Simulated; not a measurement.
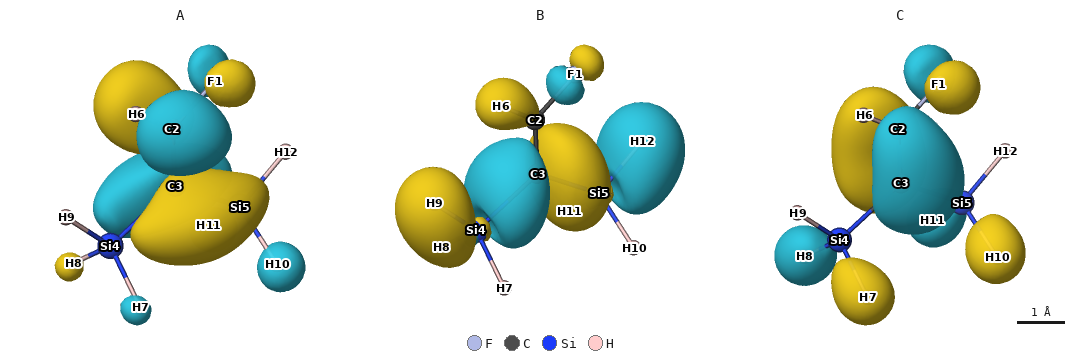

Figure 1: C$_{2}$H$_{7}$FSi$_{2}$. Three frontier orbitals at ±0.1 Å⁻³ᐟ² (yellow and cyan are the two phases), in no order.

Geometry: PBE0-D4/def2-TZVP.

Computed with RKS PBE0-D4/def2-TZVPP.

Input file:

```
crystal:
  periodic: [false, false, false]
  atoms:
    - {symbol: F, position_ang: [2.005703, 0.744423, 1.535058]}
    - {symbol: C, position_ang: [0.687487, 0.669136, 1.319949]}
    - {symbol: C, position_ang: [0.152584, 0.116936, 0.240018]}
    - {symbol: Si, position_ang: [-1.704555, 0.116875, 0.141157]}
    - {symbol: Si, position_ang: [1.171067, -0.634021, -1.131655]}
    - {symbol: H, position_ang: [0.145368, 1.119833, 2.148066]}
    - {symbol: H, position_ang: [-2.216819, -1.274850, 0.038422]}
    - {symbol: H, position_ang: [-2.159580, 0.862166, -1.061823]}
    - {symbol: H, position_ang: [-2.260960, 0.759978, 1.361906]}
    - {symbol: H, position_ang: [0.823317, -2.074702, -1.251515]}
    - {symbol: H, position_ang: [0.806548, 0.030890, -2.410710]}
    - {symbol: H, position_ang: [2.626939, -0.491963, -0.894873]}
basis:
  gaussian: {orbitals: def2-TZVPP}
hamiltonian: {xc: pbe0, dispersion: d4}
output: {orbitals: {seedname: orbitals}}
```

Command:

```sh
dft run in.yaml --threads 4 --pin off --events-out ev --progress --plain --max-ram 10444MiB
```

> Order the three orbitals by energy and name them.

B is the HOMO−1 (−9.06 eV). Its weight (Hirshfeld) is mainly on C3 (about 30 %), Si5 (about 20 %), Si4 (about 15 %), H12 (about 10 %) and H9 (about 10 %). C is the HOMO (−7.96 eV). By Hirshfeld shares it lies mainly on C3 (about 30 %), C2 (about 25 %) and F1 (about 10 %). A is the LUMO (−0.71 eV). It lies mainly on C2 (about 35 %), C3 (about 25 %), Si5 (about 10 %), Si4 (about 5 %) and F1 (about 5 %).

> What is the HOMO–LUMO gap?

7.25 eV between the orbital energies.

Time and hardware: the PBE0-D4/def2-TZVPP single point behind this (12 atoms in its input) took 3.6 s of wall time on 4 threads of Arm Neoverse V1. The host was shared, so the time is rough. The program was a development build.
